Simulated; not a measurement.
**Mo: a trial structure relaxed**

Where does Mo go from the start given, black phosphorus type (Cmce, No. 64)?

Method: DFT PBEsol, scalar-relativistic, plane waves, PAW.

### Step 1. The structure to begin with

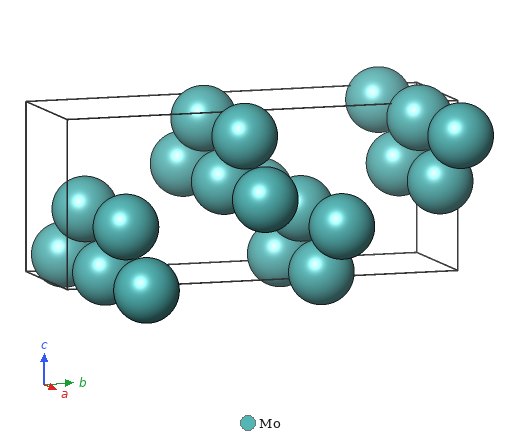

Start, viewed slightly off an axis; molybdenum teal. 2×1×1 cells are drawn. The cell drawn here is the conventional one.

As a file:

```cif
data_structure
_symmetry_space_group_name_H-M 'P 1'
_symmetry_Int_Tables_number 1
_cell_length_a 5.2618
_cell_length_b 5.2618
_cell_length_c 4.1867
_cell_angle_alpha 90.000
_cell_angle_beta 90.000
_cell_angle_gamma 145.006
_cell_volume 66.48
loop_
_atom_site_label
_atom_site_type_symbol
_atom_site_fract_x
_atom_site_fract_y
_atom_site_fract_z
_atom_site_occupancy
Mo1 Mo 0.09800 0.90200 0.91000 1
Mo2 Mo 0.59800 0.40200 0.59000 1
Mo3 Mo 0.90200 0.09800 0.09000 1
Mo4 Mo 0.40200 0.59800 0.41000 1
```

### Step 2. A first look at the start

Input file input.yaml:

```yaml
crystal:
  lattice:
    - [1.5819710255, -5.0183370901, 0.0]
    - [1.5819710255, 5.0183370901, 0.0]
    - [0.0, 0.0, 4.1867269437]
  atoms:
    - { symbol: Mo, position: [0.098, 0.902, 0.91] }
    - { symbol: Mo, position: [0.598, 0.402, 0.59] }
    - { symbol: Mo, position: [0.902, 0.098, 0.09] }
    - { symbol: Mo, position: [0.402, 0.598, 0.41] }
basis:
  ecutwfc: 420
kpoints:
  mp_grid: { grid: [6, 6, 4] }
hamiltonian:
  xc: pbesol
scf:
  occupations: { method: gaussian, width: 0.1 }
  lower_state_search: "off"
output:
  forces: true
  stress: true
  eigenvalues: true
```

What it wrote, cut to the lines that bear on the results:

```text
[...]
SCF converged after 7 iterations
Free energy (F): -19576.275708 eV
[...]
E sigma→0 (E₀):  -19576.265014 eV
Entropy (-TS):   -0.021388 eV (-5.347 meV/atom)
Fermi energy:    19.394307 eV
[...]
--- Forces (eV/Å), atoms counted from 1 ---
  atom   1  Mo     0.00000000    -8.73200187     8.11969647
  atom   2  Mo     0.00000000    -8.73200187    -8.11969647
  atom   3  Mo    -0.00000000     8.73200187    -8.11969647
  atom   4  Mo     0.00000000     8.73200187     8.11969647
[...]
--- Stress (GPa, compression-positive) ---
       78.613141       0.000000       0.000000
        0.000000      65.600585       0.000000
        0.000000       0.000000      72.366946
  P = ⅓ Tr σ = 72.1936 GPa (721.936 kbar)
--- Band table (eV; the first three rows and the last of 39) ---
[...]
```

Run time: 4.9 s. Hardware: 1 thread of an Arm CPU, shared host; peak memory 0.35 GiB.

Read-out: pressure 72.2 GPa, largest force 11.92 eV/Å, gap on this mesh none (metal). Stress or forces are large, so a loose relaxation on a coarse mesh comes first.

### Step 3. Rough relaxation on the coarse mesh

Edit input.yaml of step 2 so:

```diff
@@ -23 +23,6 @@
   eigenvalues: true
+relax:
+  adjacent_minimum: "off"
+  f_tol: 0.04
+  max_steps: 70
+  cell: { stress_tol: 0.4 }
```

What it wrote:

```text
Warning: RAYON_NUM_THREADS=1 ignored (pool sized by the plan → 1); use --threads N
Engine: dft, aarch64-unknown-linux-gnu
Pseudopotentials: kind: paw
Pseudopotential: Mo, paw, valence charge 14, recommended cutoff 420 eV (normal), Mo.paw
Functional definition: PBEsol
  exchange = pbesol_x
  correlation = pbesol_c
Crystal: 4 atoms, lattice volume = 66.476 Å³
Basis set: ecut = 420 eV, 1281 PW (Γ), exchange–correlation on 72×72×60 points (8 copies of the dense FFT grid, shifted against one another)
Bands: 34, of which v1, the nominal top of the filled ones, is band 28 counted from 1 (27 counted from 0)
Symmetry: 8 space group operations
Space group: Cmce (ITA 64), of the structure as read, at distance tolerance 4.1e-5 Å
k-points: 39 of 144
Non-local potential: Mo, projectors of the file, l = 0: 3, l = 1: 2, l = 2: 2, l = 3: 1
PAW form: soft (Blöchl's): semilocal exchange-correlation on the pseudo side does not see the compensation charge
PAW frozen core: Mo, regenerated for the run's functional, and the local potential with it (the file was generated under x = pbe(κ = 0.804, μ = 0.2195149727645171), c = pbe(β = 0.06672455060314922))
PAW one-centre angular grid: Mo, 590 points (default); XC on 64 Gauss nodes
Initial density: superposition of atomic densities (neutral atoms: chi_scale 0, normalization atom), corrected by the library's trained network
Initial wavefunctions: pseudopotential atomic-orbital guess
Functional: x = pbesol(κ = 0.804, μ = 0.12345679012345678), c = pbesol(β = 0.046)
SCF iter   1: F=—  HF=-19576.305990 eV  |F-HF|=—  |Δ(HF+E_count)|=         —  Δρ=2.23e-2  dr2=2.05e-1  ethr=1.77e-3  ⟨swp⟩=5.4  Hψ=4884  notcnv=0
preconditioner: auto → Kerker (q_TF=auto, 2.651 Å⁻¹)  [metal: Δε(μ)=0.033 eV  Ē_g=5.095 eV  σ=0.100 eV  W_gap=0.18  n_scr=22 (ndim 8)  ℏωp=22.3 eV  f_vac=0.000  D(μ)=4.08/eV (n_scr^D=44)]
SCF iter   2: F=—  HF=-19576.281952 eV  |F-HF|=—  |Δ(HF+E_count)|=   2.40e-2  Δρ=1.16e-2  dr2=5.51e-2  ethr=3.67e-4  ⟨swp⟩=1.0  Hψ=1638  notcnv=0
SCF iter   3: F=—  HF=-19576.275717 eV  |F-HF|=—  |Δ(HF+E_count)|=   6.24e-3  Δρ=1.22e-3  dr2=8.80e-4  ethr=9.84e-5  ⟨swp⟩=2.0  Hψ=1782  notcnv=0
SCF iter   4: F=—  HF=-19576.275719 eV  |F-HF|=—  |Δ(HF+E_count)|=   2.06e-6  Δρ=2.43e-4  dr2=6.22e-5  ethr=1.57e-6  ⟨swp⟩=3.0  Hψ=2574  notcnv=0
SCF iter   5: F=—  HF=-19576.275709 eV  |F-HF|=—  |Δ(HF+E_count)|=   9.86e-6  Δρ=5.75e-5  dr2=4.38e-6  ethr=1.11e-7  ⟨swp⟩=2.2  Hψ=1726  notcnv=0  defer=1
SCF iter   6: F=—  HF=-19576.275708 eV  |F-HF|=—  |Δ(HF+E_count)|=   9.85e-7  Δρ=1.36e-5  dr2=1.56e-7  ethr=7.82e-9  ⟨swp⟩=2.0  Hψ=1706  notcnv=0  defer=1
SCF iter   7: F=-19576.275708 eV  HF=-19576.275708 eV  |F-HF|=6.00e-9  |Δ(HF+E_count)|=   2.50e-8  Δρ=2.99e-6  dr2=1.02e-8  ethr=1.79e-10  ⟨swp⟩=7.1  Hψ=4858  notcnv=0
SCF 1 converged in 7 iterations: F = -19576.275708 eV  dr2 = 1.02e-8
relax step   1: F+E_penalty+E_count = -19576.27570775 eV  Δ(F+E_penalty+E_count) = +0.000e0 eV  max|allowed force component| = 8.732e0 eV/Å  Δτ_max = 0.0000 Å  P = +72.194 GPa  Ω = 66.476 Å³  (7 SCF iters, dr2 threshold 1.00e-7 eV, accepted)
Crystal: 4 atoms, lattice volume = 71.588 Å³
Basis set: ecut = 420 eV, 1383 PW (Γ), exchange–correlation on 72×72×60 points (8 copies of the dense FFT grid, shifted against one another)
Initial density: handed on by an earlier stage of this run
Initial wavefunctions: those handed on with the density
SCF iter   1: F=—  HF=-19584.710994 eV  |F-HF|=—  |Δ(HF+E_count)|=         —  Δρ=4.19e-2  dr2=1.96e0  ethr=3.10e-3  ⟨swp⟩=7.4  Hψ=5879  notcnv=0
preconditioner: auto → Kerker (q_TF=auto, 2.619 Å⁻¹)  [metal: Δε(μ)=0.042 eV  Ē_g=4.188 eV  σ=0.100 eV  W_gap=0.23  n_scr=22 (ndim 8)  ℏωp=21.5 eV  f_vac=0.000  D(μ)=2.87/eV (n_scr^D=26)]
SCF iter   2: F=—  HF=-19584.410073 eV  |F-HF|=—  |Δ(HF+E_count)|=   3.01e-1  Δρ=2.23e-2  dr2=6.38e-1  ethr=3.10e-3  ⟨swp⟩=2.0  Hψ=1820  notcnv=0  defer=38
SCF iter   3: F=—  HF=-19584.264878 eV  |F-HF|=—  |Δ(HF+E_count)|=   1.45e-1  Δρ=2.99e-3  dr2=1.35e-2  ethr=1.14e-3  ⟨swp⟩=2.1  Hψ=1949  notcnv=0  defer=38
SCF iter   4: F=—  HF=-19584.261949 eV  |F-HF|=—  |Δ(HF+E_count)|=   2.93e-3  Δρ=6.86e-4  dr2=6.11e-4  ethr=2.41e-5  ⟨swp⟩=2.0  Hψ=1855  notcnv=0  defer=38
SCF iter   5: F=—  HF=-19584.261809 eV  |F-HF|=—  |Δ(HF+E_count)|=   1.40e-4  Δρ=1.67e-4  dr2=2.36e-5  ethr=1.09e-6  ⟨swp⟩=2.0  Hψ=1756  notcnv=0  defer=38
SCF iter   6: F=—  HF=-19584.261804 eV  |F-HF|=—  |Δ(HF+E_count)|=   4.66e-6  Δρ=3.61e-5  dr2=8.01e-7  ethr=4.21e-8  ⟨swp⟩=2.1  Hψ=1854  notcnv=0  defer=38
SCF iter   7: F=-19584.261804 eV  HF=-19584.261804 eV  |F-HF|=6.29e-10  |Δ(HF+E_count)|=   7.07e-8  Δρ=6.94e-6  dr2=2.29e-8  ethr=7.14e-10  ⟨swp⟩=8.2  Hψ=5261  notcnv=0
SCF 2 converged in 7 iterations: F = -19584.261804 eV  dr2 = 2.29e-8
relax step   2: F+E_penalty+E_count = -19584.26180423 eV  Δ(F+E_penalty+E_count) = -7.986e0 eV  max|allowed force component| = 4.037e0 eV/Å  Δτ_max = 0.1948 Å  P = +8.136 GPa  Ω = 71.588 Å³  energy of the carried Pulay correction = -1.118e-3 eV  (7 SCF iters, dr2 threshold 4.00e-7 eV, accepted)
Crystal: 4 atoms, lattice volume = 66.734 Å³
Basis set: ecut = 420 eV, 1291 PW (Γ), exchange–correlation on 72×72×60 points (8 copies of the dense FFT grid, shifted against one another)
iter 1 solved again at ethr=2.21e-3 eV; its pass at ethr=3.10e-3 eV (dr2=1.24e0 eV) is discarded
SCF iter   1: F=—  HF=-19587.259107 eV  |F-HF|=—  |Δ(HF+E_count)|=         —  Δρ=4.15e-2  dr2=1.25e0  ethr=2.21e-3  ⟨swp⟩=1.0  Hψ=7324  notcnv=0
preconditioner: auto → Kerker (q_TF=auto, 2.650 Å⁻¹)  [metal: Δε(μ)=0.005 eV  Ē_g=4.176 eV  σ=0.100 eV  W_gap=0.03  n_scr=22 (ndim 8)  ℏωp=22.3 eV  f_vac=0.000  D(μ)=5.32/eV (n_scr^D=58)]
SCF iter   2: F=—  HF=-19587.067291 eV  |F-HF|=—  |Δ(HF+E_count)|=   1.92e-1  Δρ=2.30e-2  dr2=4.36e-1  ethr=2.21e-3  ⟨swp⟩=2.0  Hψ=1538  notcnv=0
SCF iter   3: F=—  HF=-19586.969411 eV  |F-HF|=—  |Δ(HF+E_count)|=   9.79e-2  Δρ=2.61e-3  dr2=8.97e-3  ethr=7.78e-4  ⟨swp⟩=2.0  Hψ=2034  notcnv=0  defer=2
SCF iter   4: F=—  HF=-19586.967425 eV  |F-HF|=—  |Δ(HF+E_count)|=   1.99e-3  Δρ=5.49e-4  dr2=2.70e-4  ethr=1.60e-5  ⟨swp⟩=2.0  Hψ=1971  notcnv=0  defer=2
SCF iter   5: F=—  HF=-19586.967363 eV  |F-HF|=—  |Δ(HF+E_count)|=   6.16e-5  Δρ=1.19e-4  dr2=1.24e-5  ethr=4.82e-7  ⟨swp⟩=2.0  Hψ=1780  notcnv=0  defer=2
SCF iter   6: F=-19586.967360 eV  HF=-19586.967360 eV  |F-HF|=1.35e-7  |Δ(HF+E_count)|=   2.97e-6  Δρ=2.49e-5  dr2=3.78e-7  ethr=7.14e-10  ⟨swp⟩=5.4  Hψ=6370  notcnv=0
SCF 3 converged in 6 iterations: F = -19586.967360 eV  dr2 = 3.78e-7
relax step   3: F+E_penalty+E_count = -19586.96736031 eV  Δ(F+E_penalty+E_count) = -2.706e0 eV  max|allowed force component| = 1.650e0 eV/Å  Δτ_max = 0.1901 Å  P = -3.658 GPa  Ω = 66.734 Å³  energy of the carried Pulay correction = -5.857e-5 eV  (6 SCF iters, dr2 threshold 4.00e-7 eV, accepted)
[... 11 lines left out ...]
relax step   4: F+E_penalty+E_count = -19587.46269421 eV  Δ(F+E_penalty+E_count) = -4.953e-1 eV  max|allowed force component| = 7.416e-1 eV/Å  Δτ_max = 0.1313 Å  P = +12.680 GPa  Ω = 61.252 Å³  energy of the carried Pulay correction = +1.235e-3 eV  (6 SCF iters, dr2 threshold 4.00e-7 eV, accepted)
[... 13 lines left out ...]
relax step   5: F+E_penalty+E_count = -19587.58932715 eV  Δ(F+E_penalty+E_count) = -1.266e-1 eV  max|allowed force component| = 2.437e-1 eV/Å  Δτ_max = 0.0299 Å  P = +2.793 GPa  Ω = 62.976 Å³  energy of the carried Pulay correction = +8.161e-4 eV  (6 SCF iters, dr2 threshold 4.00e-7 eV, accepted)
[... 13 lines left out ...]
relax step   6: F+E_penalty+E_count = -19587.63554043 eV  Δ(F+E_penalty+E_count) = -4.621e-2 eV  max|allowed force component| = 1.689e-1 eV/Å  Δτ_max = 0.0061 Å  P = +0.857 GPa  Ω = 63.554 Å³  energy of the carried Pulay correction = +6.783e-4 eV  (6 SCF iters, dr2 threshold 4.00e-7 eV, accepted)
[... 12 lines left out ...]
relax step   7: F+E_penalty+E_count = -19587.64441107 eV  Δ(F+E_penalty+E_count) = -8.871e-3 eV  max|allowed force component| = 6.521e-2 eV/Å  Δτ_max = 0.0162 Å  P = +0.104 GPa  Ω = 63.850 Å³  energy of the carried Pulay correction = +6.083e-4 eV  (6 SCF iters, dr2 threshold 4.00e-7 eV, accepted)
[... 14 lines left out ...]
relax step   8: F+E_penalty+E_count = -19587.64629952 eV  Δ(F+E_penalty+E_count) = -1.888e-3 eV  max|allowed force component| = 7.712e-4 eV/Å  Δτ_max = 0.0028 Å  P = -0.184 GPa  Ω = 63.871 Å³  energy of the carried Pulay correction = +6.033e-4 eV  (6 SCF iters, dr2 threshold 4.00e-7 eV, accepted)
[... 13 lines left out ...]
relax step   9: F+E_penalty+E_count = -19587.64662948 eV  Δ(F+E_penalty+E_count) = -3.300e-4 eV  max|allowed force component| = 2.963e-3 eV/Å  Δτ_max = 0.0003 Å  P = +0.014 GPa  Ω = 63.830 Å³  energy of the carried Pulay correction = +6.128e-4 eV  (6 SCF iters, dr2 threshold 4.00e-7 eV, accepted)
Initial wavefunctions: pseudopotential atomic-orbital guess (no wavefunctions were taken with the density)
iter 1 solved again at ethr=1.38e-8 eV; its pass at ethr=3.10e-3 eV (dr2=7.71e-6 eV) is discarded
SCF iter   1: F=—  HF=-19587.646216 eV  |F-HF|=—  |Δ(HF+E_count)|=         —  Δρ=1.28e-4  dr2=9.35e-7  ethr=1.38e-8  ⟨swp⟩=3.6  Hψ=8707  notcnv=0
SCF iter   2: F=—  HF=-19587.646241 eV  |F-HF|=—  |Δ(HF+E_count)|=   2.55e-5  Δρ=6.59e-5  dr2=2.39e-7  ethr=1.67e-9  ⟨swp⟩=1.0  Hψ=1327  notcnv=0
iter 3 did not close the SCF: its close was put off for the readings that it lacked (scf_convergence_deferred on its scf_iter line)
SCF iter   3: F=-19587.646241 eV  HF=-19587.646241 eV  |F-HF|=2.87e-10  |Δ(HF+E_count)|=   3.23e-7  Δρ=2.71e-6  dr2=1.18e-9  ethr=4.26e-10  ⟨swp⟩=2.7  Hψ=2414  notcnv=0
iter 4 did not close the SCF: its close was put off for the readings that it lacked (scf_convergence_deferred on its scf_iter line)
SCF iter   4: F=-19587.646241 eV  HF=-19587.646241 eV  |F-HF|=0.00e0  |Δ(HF+E_count)|=  4.29e-10  Δρ=2.35e-7  dr2=1.99e-11  ethr=2.11e-12  ⟨swp⟩=2.8  Hψ=2535  notcnv=0
iter 5 did not close the SCF: its close was put off for the readings that it lacked (scf_convergence_deferred on its scf_iter line)
SCF iter   5: F=-19587.646241 eV  HF=-19587.646241 eV  |F-HF|=0.00e0  |Δ(HF+E_count)|=  3.64e-12  Δρ=5.79e-8  dr2=1.18e-12  ethr=1.00e-12  ⟨swp⟩=1.0  Hψ=1326  notcnv=0
iter 6 did not close the SCF: its close was put off for the readings that it lacked (scf_convergence_deferred on its scf_iter line)
SCF iter   6: F=-19587.646241 eV  HF=-19587.646241 eV  |F-HF|=3.64e-12  |Δ(HF+E_count)|=  3.64e-12  Δρ=1.04e-8  dr2=7.77e-14  ethr=1.00e-12  ⟨swp⟩=1.0  Hψ=1326  notcnv=0
SCF iter   7: F=-19587.646241 eV  HF=-19587.646241 eV  |F-HF|=1.09e-11  |Δ(HF+E_count)|=  3.64e-12  Δρ=1.91e-9  dr2=3.09e-15  ethr=1.00e-12  ⟨swp⟩=1.0  Hψ=2808  notcnv=0
SCF 10 converged in 7 iterations: F = -19587.646241 eV  dr2 = 3.09e-15
relax step  10: F+E_penalty+E_count = -19587.64624148 eV  Δ(F+E_penalty+E_count) = +3.880e-4 eV  max|allowed force component| = 2.963e-3 eV/Å  Δτ_max = 0.0000 Å  P = +0.004 GPa  Ω = 63.830 Å³  stress off target by 3.88e-2 GPa  SCF on the basis re-selected at this cell (its energy is not comparable with the rows above)  (7 SCF iters)
basis re-selected at this cell: Δ(F+E_penalty+E_count) = +3.880e-4 eV, ΔP = -0.010 GPa vs the last step (what re-selecting the basis moved, of the pressure what is left beyond the Pulay correction that the steps carried, after the strain that the cell walked since its last selection, with what the two solves' SCF thresholds leave and, on support functions, any second-order correction that the steps lacked; it is no measure of the basis error at this ecutwfc). This SCF's stress stands 3.88e-2 GPa from its target on what of the cell is left free (relax.cell.stress_tol is 4.00e-1 GPa) and its largest allowed force component is 2.96e-3 eV/Å (relax.f_tol is 4.00e-2 eV/Å): within both
SCF converged after 7 iterations
Free energy (F): -19587.646241 eV
Harris-Foulkes:  -19587.646241 eV  (|F-HF|=1.09e-11)
Internal energy: -19587.628244 eV  (E = F + TS)
E sigma→0 (E₀):  -19587.637243 eV
Entropy (-TS):   -0.017998 eV (-4.499 meV/atom)
Fermi energy:    20.458677 eV
--- Per-component energies (eV) ---
  E_band       = -247.995099
  E_kinetic    = 1769.420881
  E_local      = -3333.177480  (includes V_loc(G=0)·N_el)
  E_nonlocal   = 583.379945
  E_hartree    = 1114.831831
  E_xc         = -729.712907
  E_vxc        = -914.073682  (∫ρ·V_xc dr)
  E_paw        = -12577.104603  (= ΣΔE_a)
  E_vpaw       = -583.208581  (= ΣTr[D̂ρ^β])
  E_aug_tail   = 0.000157  (compensation charges beyond the density's cutoff)
  E_ewald      = -6416.103264
  E_core_change = 0.837197  (= ΣΔE_core)
  E_smearing   = -0.017998  (= −TS)
  E_closure    = -0.000000  (closes the sum)
  Σ components = -19587.646241   (vs F -19587.646241, Δ=0.00e0)
--- Forces (eV/Å), atoms counted from 1 ---
  atom   1  Mo    -0.00000000    -0.00116738     0.00296344
  atom   2  Mo    -0.00000000    -0.00116738    -0.00296344
  atom   3  Mo     0.00000000     0.00116738    -0.00296344
  atom   4  Mo     0.00000000     0.00116738     0.00296344
  max |Σ_I F_I| component: 5.55e-17 eV/Å
--- Stress (GPa, compression-positive) ---
        0.014334      -0.000000       0.000000
       -0.000000       0.036308       0.000000
        0.000000       0.000000      -0.038756
  P = ⅓ Tr σ = 0.0040 GPa (0.040 kbar)
--- Band table (eV; the first three rows and the last of 39) ---
  k-point 0: bands = ["-40.6307", "-40.3872", "-40.2814", "-40.0873", "-15.4715", "-15.4011", "-15.1382", "-14.9456", "-14.7147", "-14.5717", "-14.0655", "-13.9451", "-13.8526", "-13.7783", "-13.7222", "-13.7146", "13.3664", "15.0129", "15.1349", "15.7833", "15.8610", "17.4598", "17.6029", "18.0608", "19.3071", "19.4222", "20.5883", "20.9850", "21.5262", "21.7395", "21.7826", "22.2392", "22.3080", "22.6239"]
  k-point 1: bands = ["-40.5808", "-40.3441", "-40.3338", "-40.1321", "-15.3378", "-15.2471", "-15.0061", "-14.9425", "-14.6239", "-14.4840", "-14.1652", "-14.0423", "-14.0412", "-13.9505", "-13.8189", "-13.7399", "14.0688", "15.3744", "15.5502", "16.2667", "16.5601", "17.8219", "18.3339", "18.7859", "18.8304", "18.9802", "19.6363", "20.6571", "20.7776", "21.1399", "21.2222", "21.2651", "21.9296", "22.3274"]
  k-point 2: bands = ["-40.4586", "-40.4586", "-40.2390", "-40.2390", "-15.1845", "-15.1845", "-14.6504", "-14.6504", "-14.4555", "-14.4555", "-14.3990", "-14.3990", "-14.2667", "-14.2667", "-13.7823", "-13.7823", "15.4289", "15.4289", "16.7560", "16.7560", "17.2377", "17.2377", "18.8544", "18.8544", "19.2405", "19.2405", "19.8817", "19.8817", "20.5853", "20.5853", "20.7516", "20.7516", "21.0889", "21.0889"]
  k-point 38: bands = ["-40.3512", "-40.3512", "-40.3488", "-40.3488", "-14.6545", "-14.6545", "-14.6080", "-14.6080", "-14.4830", "-14.4830", "-14.4824", "-14.4824", "-14.3705", "-14.3705", "-14.1792", "-14.1792", "16.3346", "16.3346", "16.6140", "16.6140", "17.0964", "17.0964", "18.6686", "18.6686", "18.8574", "18.8574", "19.7151", "19.7151", "20.1505", "20.1505", "20.7621", "20.7621", "21.3650", "21.3650"]
--- Relaxed structure (9 steps of the walk, 9 accepted, 1 SCFs on fresh bases) ---
  F+E_penalty+E_count = -19587.64624148 eV   max|allowed force component| = 2.963e-3 eV/Å   (the final SCF, on the basis selected at the relaxed cell)
  cell:  # Å, volume = 63.8303 Å³
    - [1.527005874622939, -4.843295018852775, 2.5392362923963432e-33]
    - [1.527005874622939, 4.843295018852775, -1.993908462748556e-33]
    - [-5.348779183568059e-34, -1.8909689549849764e-33, 4.315344271997121]
  atoms:
    - { symbol: Mo, position: [0.1328078273141169, 0.8671921726858833, 0.999930040482858] }
    - { symbol: Mo, position: [0.6328078273141169, 0.36719217268588306, 0.500069959517143] }
    - { symbol: Mo, position: [0.8671921726858833, 0.1328078273141169, 6.995951714268469e-5] }
    - { symbol: Mo, position: [0.36719217268588306, 0.6328078273141169, 0.4999300404828574] }
```

Run time: 47 s. Hardware: 1 thread of an Arm CPU, shared host; peak memory 0.37 GiB.

The steps of the relaxation:

```
step  E - E(step 1) (eV/cell)  largest force component (eV/Å)  pressure (GPa)  volume (Å³)
   1                   0.0000                          8.7320           72.19        66.48
   2                  -7.9861                          4.0374            8.14        71.59
   3                 -10.6917                          1.6502           -3.66        66.73
   4                 -11.1870                          0.7416           12.68        61.25
   5                 -11.3136                          0.2437            2.79        62.98
   6                 -11.3598                          0.1689            0.86        63.55
   7                 -11.3687                          0.0652            0.10        63.85
   8                 -11.3706                          0.0008           -0.18        63.87
   9                 -11.3709                          0.0030            0.01        63.83
  10                 -11.3705                          0.0030            0.00        63.83
```

Step 1 is the start. Step 10 repeats the geometry before it on a plane-wave basis chosen anew for that cell, so its energy need not be comparable with the rows above.

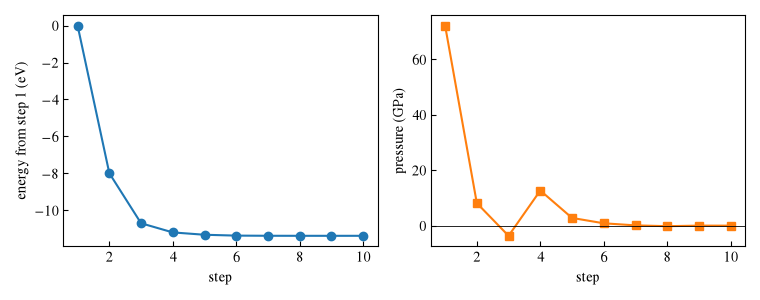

Energy and pressure along the relaxation.

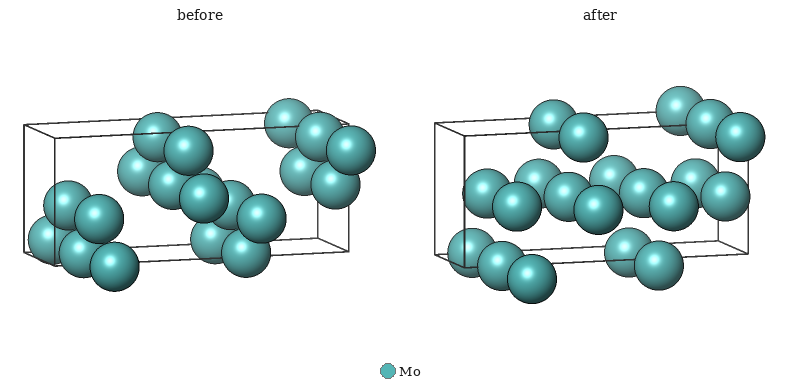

The structure before (left) and after (right) the relaxation, drawn at the same scale.

Lengths and angles in the start's conventional setting:

|  | before | after | change |
| --- | --- | --- | --- |
| a (Å) | 3.164 | 3.054 | -3.5 % |
| b (Å) | 10.037 | 9.687 | -3.5 % |
| c (Å) | 4.187 | 4.315 | +3.1 % |
| volume (Å³/atom) | 16.62 | 15.96 | -4.0 % |
| shortest distance (Å) | 2.073 | 2.573 | +24.1 % |
| space group (0.01 Å) | Cmce | Fmmm | changed |

Forces and stress were held to the start's 8 operations: a distortion of lower symmetry was not tested.

(Part 1 of 2 ends here.)
